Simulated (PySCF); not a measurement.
# C₃H₁₂OSi₂: excited-state calculation

System: C₃H₁₂OSi₂.
Method: TDA KT3/def2-SVPD, vertical, gas phase, core orbitals frozen in the response (PySCF 2.14.0).

Some settings of this run were made unusual or wrong on purpose. The geometry was changed on purpose from one at this level: GFN2-xTB, altered.

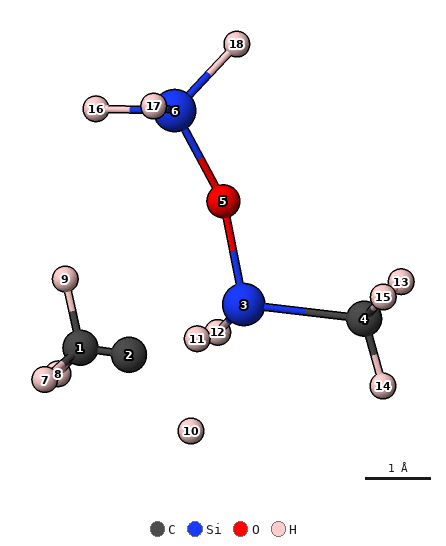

The structure as given in the input (ball-and-stick view, seen at a tilt; atoms are numbered from 1 in the order of the input). Sticks are drawn by distance; a stretched bond gets none, so the picture shows separate pieces. Bond lengths as drawn: C–C 0.76 Å, C–H 1.09 Å, C–Si 1.90 Å, H–Si 1.46 to 1.47 Å and O–Si 1.62 to 1.63 Å.

**Input file**
```
{"job": {"kind": "uv", "xc": "KT3", "basis": "def2-SVPD", "nstates": 12, "ntriplets": 0, "tda": true, "scf": {"aux": "sto-3g", "max_cycle": 96}}, "charge": 0, "multiplicity": 1}
C     -1.105567    -1.968230    -0.050656
C     -1.267164    -1.262414    -0.289910
Si    -0.238107     0.755569     0.171074
C     -0.620802     2.476840    -0.526221
O      1.285910     0.384896    -0.260668
Si     2.577222    -0.464728    -0.736153
H     -1.783557    -2.696011    -0.494780
H     -1.193925    -2.034705     1.031311
H     -0.087010    -2.236768    -0.323472
H     -2.455892    -0.315352    -0.251573
H     -1.394308    -0.540401    -1.620923
H     -0.234311     0.743062     1.639105
H      0.110277     3.202139    -0.183515
H     -1.599458     2.819148    -0.206087
H     -0.606206     2.486336    -1.612420
H      2.899405    -1.420309     0.323753
H      2.238156    -1.159113    -1.979531
H      3.628174     0.530543    -0.931257
```

The first line tells a small driver script what to run in PySCF; the rest is the geometry in Å.

Launch command:
```bash
OMP_NUM_THREADS=1 python <driver script> task.json out
```

**Output**
```
final grid: 133152 points
cycle   1  E = -787.6332830206  dE =  1.539e+00  |g| = 1.126e+00  |ddm| = 5.326e+01
cycle   2  E = -786.7634193331  dE =  8.699e-01  |g| = 1.931e+00  |ddm| = 6.466e+01
cycle   3  E = -787.8834419638  dE = -1.120e+00  |g| = 4.325e-01  |ddm| = 3.069e+01
cycle   4  E = -787.9217062267  dE = -3.826e-02  |g| = 3.144e-01  |ddm| = 2.027e+01
cycle   5  E = -787.9588023022  dE = -3.710e-02  |g| = 6.820e-02  |ddm| = 5.894e+00
cycle   6  E = -787.9599729488  dE = -1.171e-03  |g| = 1.432e-02  |ddm| = 9.342e-01
cycle   7  E = -787.9600174314  dE = -4.448e-05  |g| = 7.030e-03  |ddm| = 7.689e-01
cycle   8  E = -787.9600358193  dE = -1.839e-05  |g| = 1.253e-03  |ddm| = 3.786e-01
cycle   9  E = -787.9600361352  dE = -3.159e-07  |g| = 6.176e-04  |ddm| = 5.561e-02
cycle  10  E = -787.9600363195  dE = -1.843e-07  |g| = 1.113e-04  |ddm| = 2.601e-02
cycle  11  E = -787.9600363232  dE = -3.666e-09  |g| = 3.742e-05  |ddm| = 2.463e-03
cycle  12  E = -787.9600363237  dE = -4.970e-10  |g| = 8.605e-06  |ddm| = 6.204e-04
converged SCF energy = -787.9600363237

Static polarisability (au): isotropic 83.875, principal 64.298 82.389 104.938

Singlet excitations
state   eV       nm        f      main configurations
  1   3.6676    338.1   0.01276   H->L 0.98
  2   4.9693    249.5   0.21589   H->L+1 0.61, H-1->L 0.34
  3   5.5641    222.8   0.03238   H->L+2 0.86, H-1->L+1 0.08
  4   5.6527    219.3   0.01352   H-1->L+1 0.84, H->L+2 0.08
  5   5.7658    215.0   0.00035   H-2->L 0.99
  6   6.3241    196.1   0.01342   H-2->L+1 0.99
  7   6.4689    191.7   0.00250   H-3->L 0.65, H->L+3 0.32
  8   6.5210    190.1   0.03809   H->L+3 0.63, H-3->L 0.26
  9   6.9825    177.6   0.14163   H-3->L+1 0.61, H-1->L 0.16
 10   7.2592    170.8   0.05942   H-1->L+2 0.68, H->L+4 0.12
 11   7.4253    167.0   0.04098   H->L+4 0.85, H-1->L+2 0.08
 12   7.6761    161.5   0.16747   H->L+5 0.50, H-3->L+1 0.11, H-1->L+3 0.10
```

**What the run reported**

| quantity | value |
| --- | --- |
| outcome | converged |
| total energy | −787.960036 hartree |
| HOMO | −5.09 eV |
| LUMO | −1.56 eV |
| dipole moment | 1.01 D |
| mean polarisability | 83.87 a.u. |
| lowest excitation | 3.67 eV |
| hardware | 1 CPU thread, shared host |
| wall time | 46 s |
| peak memory | 0.51 GiB |

**What went wrong**

Some settings of this run were drawn to be unusual or wrong. It converged; results that depend on the unusual settings are not reference values.

Hardware used: one thread of Arm Neoverse N1. The machine was shared with other jobs.
